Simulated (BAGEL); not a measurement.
**BNH5F (SMILES [NH3+][BH2-]F) at HF/3-21G (density fitting with qzvpp-jkfit)**

What is the electronic atomisation energy of BNH5F at HF/3-21G (density fitting with qzvpp-jkfit)? 

Program for the calculation: BAGEL 1.2.2.

16 further runs of the same task are left out: 16 set aside as unsound or not needed.

### Step 1. The system as given

BNH5F: 8 atoms, total charge 0, spin state singlet. As SMILES, `[NH3+][BH2-]F`. Geometry: relaxed at GFN2-xTB.

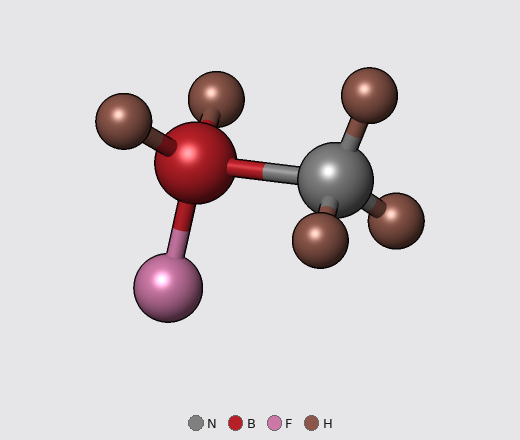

The structure, seen from a chosen angle (nitrogen grey, boron red, fluorine pink, hydrogen brown).

### Step 2. The energy at HF/3-21G (density fitting with qzvpp-jkfit)

File hf.json:

```json
{ "bagel": [

{
  "title": "molecule",
  "basis": "3-21g",
  "df_basis": "qzvpp-jkfit",
  "angstrom": true,
  "geometry": [
    { "atom": "N", "xyz": [   -0.428710,    0.654160,   -0.301360 ] },
    { "atom": "B", "xyz": [    0.376980,   -0.651520,    0.381570 ] },
    { "atom": "F", "xyz": [    1.282920,   -0.962000,   -0.620650 ] },
    { "atom": "H", "xyz": [   -0.840330,    0.326110,   -1.168980 ] },
    { "atom": "H", "xyz": [    0.273320,    1.358140,   -0.504890 ] },
    { "atom": "H", "xyz": [   -1.138480,    1.018220,    0.322540 ] },
    { "atom": "H", "xyz": [    0.912890,   -0.237120,    1.359870 ] },
    { "atom": "H", "xyz": [   -0.438580,   -1.505990,    0.531890 ] }
  ]
},
{
  "title": "hf"
},
{
  "title": "print",
  "file": "orbitals.molden",
  "orbitals": true
}

]}
```

Run with:

```sh
$ BAGEL_NUM_THREADS=1 BAGEL hf.json > hf.out
```

Standard output:

```text
* using 1 threads per process

  ===============================================================
  ===============================================================

  *** Geometry ***

  { "atom" : "N", "xyz" : [     -0.810144,      1.236183,     -0.569488 ] },
  { "atom" : "B", "xyz" : [      0.712389,     -1.231194,      0.721063 ] },
  { "atom" : "F", "xyz" : [      2.424367,     -1.817917,     -1.172859 ] },
  { "atom" : "H", "xyz" : [     -1.587994,      0.616259,     -2.209052 ] },
  { "atom" : "H", "xyz" : [      0.516500,      2.566513,     -0.954104 ] },
  { "atom" : "H", "xyz" : [     -2.151415,      1.924157,      0.609512 ] },
  { "atom" : "H", "xyz" : [      1.725112,     -0.448092,      2.569782 ] },
  { "atom" : "H", "xyz" : [     -0.828796,     -2.845909,      1.005126 ] },

  Number of auxiliary basis functions:      319

  Since a DF basis is specified, we compute 2- and 3-index integrals:
    o Being stored without compression. Storage requirement is 0.003 GB

  Number of basis functions:       37
  Number of electrons      :       26

    * METHOD: MOLECULE                             0.07

  *** RHF ***

  === Nuclear Repulsion ===
    76.4547787533

      * DIIS with orbital gradients will be used.

  === RHF iteration (3-21g) ===
      0       -180.45539487          0.03184344           0.01
      1       -180.54315769          0.01544355           0.01
      2       -180.56409323          0.00212318           0.01
      3       -180.56477897          0.00040936           0.01
      4       -180.56480105          0.00013767           0.01
      5       -180.56480416          0.00002476           0.01
      6       -180.56480430          0.00000564           0.01
      7       -180.56480431          0.00000118           0.01
      8       -180.56480431          0.00000027           0.01
      9       -180.56480431          0.00000009           0.01
     10       -180.56480431          0.00000003           0.01
     11       -180.56480431          0.00000001           0.01
    * SCF iteration converged.

    * Permanent dipole moment:
           (    1.414698,    -1.863483,     0.542748) a.u.

    * METHOD: HF                                   0.16

    * METHOD: PRINT                                0.00

  ===============================================================
```

It took 0.34 s on 1 thread of Arm Neoverse V1, shared host.

### Step 3. The B atom at the same level

File job.json:

```json
{ "bagel" : [

{
  "title" : "molecule",
  "basis" : "3-21g",
  "df_basis" : "qzvpp-jkfit",
  "angstrom" : true,
  "geometry" : [
    { "atom" : "B", "xyz" : [    0.000000,    0.000000,    0.000000 ] }
  ]
},
{
  "title" : "uhf",
  "nopen" : 1
},
{
  "title" : "print",
  "file" : "orbitals.molden",
  "orbitals" : true
}

]}
```

Run with:

```sh
$ BAGEL_NUM_THREADS=1 BAGEL job.json > job.out
```

Standard output:

```text
* using 1 threads per process

  ===============================================================
  ===============================================================

  *** Geometry ***

  { "atom" : "B", "xyz" : [      0.000000,      0.000000,      0.000000 ] },

  Number of auxiliary basis functions:       75

  Since a DF basis is specified, we compute 2- and 3-index integrals:
    o Being stored without compression. Storage requirement is 0.000 GB

  Number of basis functions:        9
  Number of electrons      :        5

    * METHOD: MOLECULE                             0.01

  *** Open-shell HF ***

  === Nuclear Repulsion ===
     0.0000000000

      * DIIS with orbital gradients will be used.

  === UHF iteration (3-21g) ===
      0        -24.38016565          0.01882807           0.00
      1        -24.38811352          0.00763208           0.00
      2        -24.38943980          0.00334054           0.00
      3        -24.38977608          0.00006308           0.00
      4        -24.38977805          0.00001684           0.00
      5        -24.38977828          0.00000409           0.00
      6        -24.38977830          0.00000044           0.00
      7        -24.38977830          0.00000000           0.00
    * SCF iteration converged.

    * S^2 (UHF) is 0.7503

    * Permanent dipole moment:
           (   -0.000000,    -0.000000,    -0.000000) a.u.

    * METHOD: UHF                                  0.02

    * METHOD: PRINT                                0.00

  ===============================================================
```

Run time: 0.16 s. Hardware: 1 thread of Arm Neoverse V1, shared host.

### Step 4. The F atom

File input.json:

```json
{ "bagel" : [

{
  "title" : "molecule",
  "basis" : "3-21g",
  "df_basis" : "qzvpp-jkfit",
  "angstrom" : "true",
  "geometry" : [
    { "atom" : "F", "xyz" : [    0.000000,    0.000000,    0.000000 ] }
  ]
},
{ "title" : "uhf", "charge" : 0, "nopen" : 1 },
{ "title" : "print", "file" : "orbitals.molden", "orbitals" : "true" }

]}
```

Run the same way, it converges to -98.84494 Eh (log not shown).

### Step 5. The H atom

File job.json:

```json
{ "bagel" : [

{
  "title" : "molecule",
  "basis" : "3-21g",
  "df_basis" : "qzvpp-jkfit",
  "angstrom" : "true",
  "geometry" : [
    { "atom" : "H", "xyz" : [       0.000000,       0.000000,       0.000000 ] }
  ]
},

{
  "title" : "uhf",
  "nopen" : 1
},

{
  "title" : "print",
  "file" : "orbitals.molden",
  "orbitals" : "true"
}

]}
```

Run with:

```sh
$ BAGEL_NUM_THREADS=1 BAGEL job.json > job.out
```

Standard output:

```text
* using 1 threads per process

  ===============================================================
  ===============================================================

  *** Geometry ***

  { "atom" : "H", "xyz" : [      0.000000,      0.000000,      0.000000 ] },

  Number of auxiliary basis functions:       18

  Since a DF basis is specified, we compute 2- and 3-index integrals:
    o Being stored without compression. Storage requirement is 0.000 GB

  Number of basis functions:        2
  Number of electrons      :        1

    * METHOD: MOLECULE                             0.01

  *** Open-shell HF ***

  === Nuclear Repulsion ===
     0.0000000000

      * DIIS with orbital gradients will be used.

  === UHF iteration (3-21g) ===
      0         -0.48950371          0.09163385           0.00
      1         -0.49554995          0.02860283           0.00
      2         -0.49613575          0.00890675           0.00
      3         -0.49619861          0.00000000           0.00
    * SCF iteration converged.

    * S^2 (UHF) is 0.7500

    * Permanent dipole moment:
           (    0.000000,     0.000000,     0.000000) a.u.

    * METHOD: UHF                                  0.01

    * METHOD: PRINT                                0.00

  ===============================================================
```

It took 0.14 s on 1 thread of Arm Neoverse V1, shared host.

### Step 6. The N atom at the same level

File hf.json:

```json
{ "bagel" : [

{
  "title" : "molecule",
  "basis" : "3-21g",
  "df_basis" : "qzvpp-jkfit",
  "angstrom" : "true",
  "geometry" : [
    { "atom" : "N", "xyz" : [    0.000000,    0.000000,    0.000000 ] }
  ]
},
{ "title" : "uhf", "charge" : 0, "nopen" : 3 },
{ "title" : "print", "file" : "orbitals.molden", "orbitals" : "true" }

]}
```

Run the same way, it converges to -54.10535 Eh (log not shown).

### Step 7. What came out

Level: HF/3-21G (density fitting with qzvpp-jkfit).

| quantity | value |
| --- | --- |
| molecule: total energy | -180.56480 Eh |
| molecule: dipole moment | 6.10 D |
| molecule: HOMO energy | -10.89 eV |
| molecule: LUMO energy | 5.68 eV |
| molecule: HOMO–LUMO gap | 16.57 eV |
| B atom: total energy | -24.38978 Eh |
| B atom: dipole moment | 0.00 D |
| B atom: ⟨S²⟩ | 0.750 |
| F atom: total energy | -98.84494 Eh |
| F atom: dipole moment | 0.00 D |
| F atom: ⟨S²⟩ | 0.750 |
| H atom: total energy | -0.49620 Eh |
| H atom: dipole moment | 0.00 D |
| H atom: ⟨S²⟩ | 0.750 |
| N atom: total energy | -54.10535 Eh |
| N atom: dipole moment | 0.00 D |
| N atom: ⟨S²⟩ | 3.752 |
| electronic atomisation energy | 20.238 eV |

Taking the molecule apart into free atoms costs 20.24 eV (467 kcal/mol), before zero-point energy and without spin-orbit coupling. Hartree–Fock lacks the correlation of the bonding pairs, which as a rule makes this value much too low; in minimal bases other errors can mask that. The basis has no polarisation functions, which makes bonds too weak.
